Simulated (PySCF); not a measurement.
# C4H9NSi2: a tour of settings, part 2 of 3

PySCF 2.14.0. Atoms count from 0. The steps go on from the part before.

### Step 4. J couplings: B97-2/6-311G**

Job settings and geometry (Å):

```
{"job": {"kind": "j", "xc": "B97-2", "basis": "6-311G**", "scf": {"guess": "sap"}, "grid": 1}, "charge": 0, "multiplicity": 1}
N     -1.911411    -0.836119     2.231016
C     -1.638097    -0.569713     1.150547
C     -1.261769    -0.212293    -0.179345
C     -0.127782    -1.123868    -0.676306
C      1.161481    -0.892121     0.112566
Si     1.581192     0.977835     0.114233
Si    -0.623615     1.623325    -0.177581
H     -2.142941    -0.331374    -0.816263
H      0.045484    -0.915241    -1.736267
H     -0.433228    -2.172079    -0.593977
H      1.959834    -1.504536    -0.307001
H      1.009814    -1.234147     1.138732
H      2.265077     1.355416     1.353146
H      2.481793     1.290568    -1.004198
H     -1.024092     2.187744    -1.474620
H     -1.349340     2.365545     0.853907
```

With the program's defaults for keys left out, this is: B97-2/6-311G** indirect spin-spin coupling, non-relativistic, gas phase.

The log of the run:

```text
final grid: 60912 points
cycle   1  E = -732.9538267635  dE =  4.876e+01  |g| = 9.385e+00  |ddm| = 6.817e+01
cycle   2  E = -675.9769708513  dE =  5.698e+01  |g| = 1.771e+01  |ddm| = 6.921e+01
cycle   3  E = -747.3554661977  dE = -7.138e+01  |g| = 1.030e+01  |ddm| = 2.005e+01
cycle   4  E = -784.9248418625  dE = -3.757e+01  |g| = 3.531e+00  |ddm| = 1.693e+01
cycle   5  E = -783.0748750466  dE =  1.850e+00  |g| = 4.534e+00  |ddm| = 1.134e+01
cycle   6  E = -790.3661673742  dE = -7.291e+00  |g| = 2.128e+00  |ddm| = 4.359e+00
cycle   7  E = -791.2168464816  dE = -8.507e-01  |g| = 1.048e+00  |ddm| = 2.091e+00
cycle   8  E = -791.4780917831  dE = -2.612e-01  |g| = 6.446e-01  |ddm| = 1.154e+00
cycle   9  E = -791.5697769934  dE = -9.169e-02  |g| = 1.556e-01  |ddm| = 4.977e-01
cycle  10  E = -791.5722094805  dE = -2.432e-03  |g| = 1.347e-01  |ddm| = 2.140e-01
cycle  11  E = -791.5763781377  dE = -4.169e-03  |g| = 2.113e-02  |ddm| = 1.080e-01
cycle  12  E = -791.5765054143  dE = -1.273e-04  |g| = 5.902e-03  |ddm| = 2.981e-02
cycle  13  E = -791.5765147389  dE = -9.325e-06  |g| = 1.223e-03  |ddm| = 7.338e-03
cycle  14  E = -791.5765151173  dE = -3.784e-07  |g| = 3.783e-04  |ddm| = 1.654e-03
cycle  15  E = -791.5765151525  dE = -3.519e-08  |g| = 9.508e-05  |ddm| = 3.975e-04
cycle  16  E = -791.5765151546  dE = -2.039e-09  |g| = 2.860e-05  |ddm| = 9.740e-05
cycle  17  E = -791.5765151548  dE = -2.137e-10  |g| = 8.107e-06  |ddm| = 4.420e-05
converged SCF energy = -791.5765151548

Indirect spin-spin couplings (Hz)
  i      j    bonds     total        FC       PSO       DSO        SD
  0 N    1 C    1    -19.493   -14.677     0.201    -0.023    -4.995
  0 N    2 C    2      3.549     3.113     0.471     0.057    -0.093
  0 N    3 C    3     -0.717    -0.734     0.034     0.024    -0.040
  0 N    6 Si   3      1.093     0.976    -0.034    -0.015     0.166
  0 N    7 H    3     -1.466    -1.377    -0.319     0.189     0.041
  0 N    8 H    4     -0.345    -0.320    -0.219     0.172     0.022
  0 N   14 H    4     -0.169    -0.208    -0.114     0.142     0.011
  1 C    2 C    1     65.199    66.824    -1.942     0.316         -
  1 C    3 C    2     -3.769    -3.717    -0.130     0.077         -
  1 C    4 C    3      0.723     0.700    -0.041     0.064         -
  1 C    5 Si   3      0.398     0.380     0.010    -0.009     0.016
  1 C    6 Si   2      4.320     4.171     0.018    -0.043     0.175
  1 C    7 H    2    -11.144   -11.117    -0.138     0.111         -
  1 C    8 H    3     11.158    11.125     0.350    -0.317         -
  1 C    9 H    3      4.185     4.060    -0.123     0.248         -
  1 C   10 H    4     -0.273    -0.267     0.202    -0.208         -
  1 C   13 H    4     -0.237    -0.119     0.147    -0.264         -
  1 C   14 H    3      4.274     4.374     0.161    -0.261         -
  1 C   15 H    3      2.652     2.549    -0.154     0.257         -
  2 C    3 C    1     31.620    31.614    -0.272     0.278         -
  2 C    4 C    2      1.397     1.620    -0.283     0.060         -
  2 C    5 Si   2     -6.066    -6.216     0.168    -0.021     0.004
  2 C    6 Si   1    -35.978   -35.063     0.894    -0.126    -1.682
  2 C    7 H    1    123.135   121.013     0.951     1.171         -
  2 C    8 H    2     -2.184    -2.281    -0.002     0.099         -
  2 C    9 H    2     -3.135    -3.195     0.032     0.028         -
  2 C   10 H    3     11.596    11.653     0.278    -0.335         -
  2 C   11 H    3      1.488     1.436    -0.069     0.122         -
  2 C   12 H    3      1.596     1.744     0.082    -0.229         -
  2 C   13 H    3      1.151     1.280     0.093    -0.223         -
  2 C   14 H    2      2.346     2.446    -0.100     0.001         -
  2 C   15 H    2      1.443     1.555    -0.049    -0.063         -
  3 C    4 C    1     32.568    32.758    -0.432     0.242         -
  3 C    5 Si   2     -0.779    -1.074     0.244    -0.020     0.070
  3 C    6 Si   2     -2.330    -2.535     0.179    -0.022     0.048
  3 C    7 H    2     -3.495    -3.596     0.100     0.001         -
  3 C    8 H    1    116.865   115.112     0.743     1.010         -
  3 C    9 H    1    123.578   121.977     0.630     0.970         -
  3 C   10 H    2     -2.408    -2.473     0.102    -0.038         -
  3 C   11 H    2     -5.076    -5.120     0.022     0.022         -
  3 C   12 H    3      5.749     5.936     0.157    -0.344         -
  3 C   13 H    3     -0.237    -0.154     0.024    -0.108         -
  3 C   14 H    3     -0.408    -0.351     0.023    -0.081         -
  3 C   15 H    3      4.792     4.976     0.168    -0.352         -
  4 C    5 Si   1    -44.969   -44.797     1.478    -0.103    -1.548
  4 C    6 Si   2     -5.955    -6.139     0.197    -0.012    -0.001
  4 C    7 H    3      8.373     8.445     0.296    -0.368         -
  4 C    8 H    2     -3.169    -3.220     0.069    -0.018         -
  4 C    9 H    2     -2.587    -2.621     0.089    -0.054         -
  4 C   10 H    1    118.173   116.060     1.189     0.924         -
  4 C   11 H    1    115.987   113.892     1.100     0.994         -
  4 C   12 H    2      2.711     2.873    -0.015    -0.147         -
  4 C   13 H    2      2.127     2.288    -0.022    -0.138         -
  4 C   14 H    3      1.050     1.184     0.116    -0.250         -
  4 C   15 H    3      1.544     1.700     0.106    -0.262         -
  5 Si   6 Si   1     80.133    79.735    -1.243     0.046     1.596
  5 Si   7 H    3     -4.212    -4.339    -0.152     0.247     0.032
  5 Si   8 H    3     -2.292    -2.375     0.075    -0.035     0.044
  5 Si   9 H    3    -13.979   -13.950    -0.243     0.270    -0.056
  5 Si  10 H    2      3.356     3.327     0.120     0.093    -0.184
  5 Si  11 H    2      4.213     4.142     0.161     0.040    -0.130
  5 Si  12 H    1   -188.242  -188.446     0.573    -0.256    -0.113
  5 Si  13 H    1   -177.957  -178.104     0.496    -0.262    -0.086
  5 Si  14 H    2     -6.454    -6.591    -0.002     0.165    -0.026
  5 Si  15 H    2     -9.141    -9.293     0.016     0.182    -0.046
  6 Si   7 H    2      4.563     4.575     0.083     0.047    -0.142
  6 Si   8 H    3     -1.742    -1.783     0.055    -0.051     0.038
  6 Si   9 H    3    -10.666   -10.637    -0.254     0.272    -0.046
  6 Si  10 H    3     -6.856    -6.989    -0.151     0.250     0.033
  6 Si  11 H    3      0.815     0.690     0.003     0.078     0.044
  6 Si  12 H    2     -8.831    -8.963     0.033     0.163    -0.064
  6 Si  13 H    2     -7.439    -7.550     0.020     0.139    -0.049
  6 Si  14 H    1   -175.057  -175.291     0.591    -0.276    -0.082
  6 Si  15 H    1   -193.619  -193.935     0.720    -0.279    -0.125
  7 H    8 H    3      4.383     4.170    -0.038     0.251         -
  7 H    9 H    3      1.770     1.685     0.239    -0.154         -
  7 H   10 H    4      0.753     0.932     1.417    -1.596         -
  7 H   11 H    4     -0.651    -0.470     1.320    -1.501         -
  7 H   12 H    4     -0.797    -0.242     0.984    -1.540         -
  7 H   14 H    3      3.595     3.417    -0.348     0.527         -
  7 H   15 H    3     -0.222     0.119     0.475    -0.816         -
  8 H    9 H    2    -11.707   -11.774     1.866    -1.799         -
  8 H   10 H    3      3.921     3.773     0.126     0.022         -
  8 H   11 H    3     12.100    12.385     2.193    -2.478         -
  8 H   12 H    4     -0.775    -0.026     0.898    -1.647         -
  8 H   15 H    4     -0.562     0.171     0.891    -1.624         -
  9 H   10 H    3      1.910     1.850     0.280    -0.221         -
  9 H   11 H    3      5.187     5.043    -0.024     0.168         -
  9 H   12 H    4      1.421     1.847     0.968    -1.393         -
  9 H   13 H    4     -1.016    -0.700     0.923    -1.239         -
  9 H   14 H    4     -0.914    -0.632     0.925    -1.207         -
  9 H   15 H    4      1.518     1.953     1.046    -1.482         -
 10 H   11 H    2    -13.098   -13.361     2.017    -1.754         -
 10 H   12 H    3     -0.211     0.217     0.591    -1.019         -
 10 H   13 H    3      3.652     3.616    -0.119     0.156         -
 10 H   14 H    4      0.552     0.948     0.743    -1.138         -
 10 H   15 H    4     -0.665    -0.103     0.980    -1.542         -
 11 H   12 H    3      3.806     3.723    -0.269     0.352         -
 11 H   13 H    3      5.751     6.567     1.173    -1.989         -
 11 H   14 H    4     -0.868    -0.260     0.910    -1.518         -
 11 H   15 H    4     -0.265     0.026     0.300    -0.591         -
 12 H   13 H    2      0.028     1.018     0.791    -1.781         -
 12 H   14 H    3      4.463     5.381     0.708    -1.626         -
 12 H   15 H    3     -0.560    -0.358     0.088    -0.291         -
 13 H   14 H    3      0.659     0.767     0.023    -0.131         -
 13 H   15 H    3      4.239     5.133     0.681    -1.575         -
 14 H   15 H    2     -0.369     0.583     0.708    -1.660         -
```

Wall time 49 s (1 thread of Arm Neoverse V2, shared host); peak memory 0.87 GiB.

This basis has no tight s functions, so the Fermi-contact terms are rough.

Couplings of 1 Hz or more over one to four bonds, nine at most for each number (isotopes 13C, 1H, 15N, 29Si):

```csv
pair,bonds,J (Hz),Fermi contact (Hz),dihedral (°)
Si6–H15,1,-193.6,-193.9,–
Si5–H12,1,-188.2,-188.4,–
Si5–H13,1,-178.0,-178.1,–
Si6–H14,1,-175.1,-175.3,–
C3–H9,1,123.6,122.0,–
C2–H7,1,123.1,121.0,–
C4–H10,1,118.2,116.1,–
C3–H8,1,116.9,115.1,–
C4–H11,1,116.0,113.9,–
H10–H11,2,-13.1,-13.4,–
H8–H9,2,-11.7,-11.8,–
C1–H7,2,-11.1,-11.1,–
Si5–H15,2,-9.1,-9.3,–
Si6–H12,2,-8.8,-9.0,–
Si6–H13,2,-7.4,-7.5,–
Si5–H14,2,-6.5,-6.6,–
C2–Si5,2,-6.1,-6.2,–
C4–Si6,2,-6.0,-6.1,–
Si5–H9,3,-14.0,-13.9,-174
H8–H11,3,12.1,12.4,-172
C2–H10,3,11.6,11.7,-176
C1–H8,3,11.2,11.1,173
Si6–H9,3,-10.7,-10.6,175
C4–H7,3,8.4,8.4,175
Si6–H10,3,-6.9,-7.0,148
H11–H13,3,5.8,6.6,148
C3–H12,3,5.7,5.9,148
H9–H15,4,1.5,2.0,–
H9–H12,4,1.4,1.8,–
H9–H13,4,-1.0,-0.7,–
```

The spin-dipole term was solved for some atoms only; pairs without it lack that part.

Quadrupole couplings from the field gradients of the same density:

| atom | isotope | eQq/h (MHz) | η |
| --- | --- | --- | --- |
| N0 | 14N | -4.302 | 0.13 |

Joined with the shifts from before (PBE0/pcSseg-1, scaled to CDCl3 for protons on carbon, raw for the others), the couplings predict the line list below for 500 MHz.

1H NMR δ 4.13 (dd, J = 4.2, 1.5 Hz, 1H), 4.07 (m, 1H), 4.06 (m, 1H), 3.86 (m, 1H), 2.52 (m, 1H), 2.39 (m, 1H), 1.48 (m, 1H), 1.47 (m, 1H), 1.31 (m, 1H).

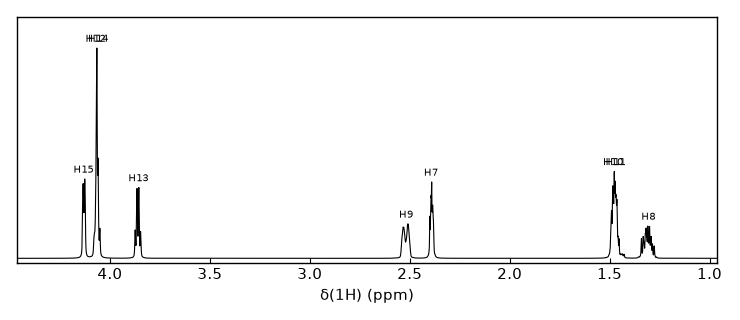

Simulated proton spectrum at 500 MHz, by exact diagonalisation of each spin system; lines 1.2 Hz wide, exchangeable protons uncoupled.

### Step 5. Nuclear shieldings: PBE0/pcSseg-0

Same as in step 4 but for these lines:

```diff
@@ -1,2 +1,2 @@
-{"job": {"kind": "j", "xc": "B97-2", "basis": "6-311G**", "scf": {"guess": "sap"}, "grid": 1}, "charge": 0, "multiplicity": 1}
+{"job": {"kind": "nmr", "xc": "PBE0", "basis": "pcSseg-0", "pop": true, "scf": {"conv": 1e-11}}, "charge": 0, "multiplicity": 1}
 N     -1.911411    -0.836119     2.231016
```

With the program's defaults for keys left out, this is: GIAO PBE0/pcSseg-0 NMR shielding, non-relativistic, gas phase.

The log of the run:

```text
final grid: 128024 points
cycle   1  E = -789.8548371081  dE =  6.662e-01  |g| = 4.230e-01  |ddm| = 4.489e+00
cycle   2  E = -789.7385590716  dE =  1.163e-01  |g| = 8.531e-01  |ddm| = 1.881e+00
cycle   3  E = -789.9003838774  dE = -1.618e-01  |g| = 1.165e-01  |ddm| = 1.098e+00
cycle   4  E = -789.9035209089  dE = -3.137e-03  |g| = 3.748e-02  |ddm| = 2.101e-01
cycle   5  E = -789.9038553264  dE = -3.344e-04  |g| = 6.954e-03  |ddm| = 5.914e-02
cycle   6  E = -789.9038697732  dE = -1.445e-05  |g| = 8.251e-04  |ddm| = 1.457e-02
cycle   7  E = -789.9038699577  dE = -1.845e-07  |g| = 3.457e-04  |ddm| = 2.135e-03
cycle   8  E = -789.9038699873  dE = -2.958e-08  |g| = 6.325e-05  |ddm| = 5.504e-04
cycle   9  E = -789.9038699883  dE = -1.027e-09  |g| = 1.301e-05  |ddm| = 1.567e-04
cycle  10  E = -789.9038699883  dE = -4.729e-11  |g| = 3.876e-06  |ddm| = 2.880e-05
cycle  11  E = -789.9038699883  dE =  1.137e-12  |g| = 2.854e-06  |ddm| = 1.081e-05
converged SCF energy = -789.9038699883

GIAO shielding tensors (ppm)
atom      isotropic    diamagn.    paramagn.     s11        s22        s33       span
  0 N      -36.792     320.579    -357.371   -217.217   -179.444    286.285    503.502
  1 C       60.271     282.427    -222.156    -65.621    -51.892    298.326    363.947
  2 C      180.866     245.631     -64.765    169.566    175.151    197.881     28.315
  3 C      162.284     241.989     -79.706    140.494    166.908    179.449     38.955
  4 C      185.941     250.243     -64.302    164.839    185.441    207.542     42.703
  5 Si     455.468     878.126    -422.658    399.675    433.087    533.642    133.966
  6 Si     442.792     878.239    -435.447    371.680    421.996    534.699    163.019
  7 H       31.030      31.413      -0.383     25.892     27.781     39.418     13.526
  8 H       32.222      30.707       1.514     27.008     29.609     40.049     13.041
  9 H       30.703      30.948      -0.245     24.320     28.757     39.032     14.712
 10 H       32.041      31.590       0.450     25.411     29.345     41.366     15.955
 11 H       32.016      30.766       1.251     26.779     29.672     39.597     12.818
 12 H       29.367      28.354       1.013     25.271     26.702     36.127     10.856
 13 H       29.468      28.551       0.916     25.218     26.864     36.322     11.104
 14 H       29.138      28.999       0.139     24.680     26.598     36.135     11.455
 15 H       29.192      28.755       0.437     24.612     27.680     35.284     10.673
```

Wall time 9 s (1 thread of Arm Neoverse V2, shared host).

Key values: δ C1 135.6, C3 33.5, C2 15.0, C4 9.9, H14 4.16, H15 4.10 ppm.

(Continued in part 3 of 3.)
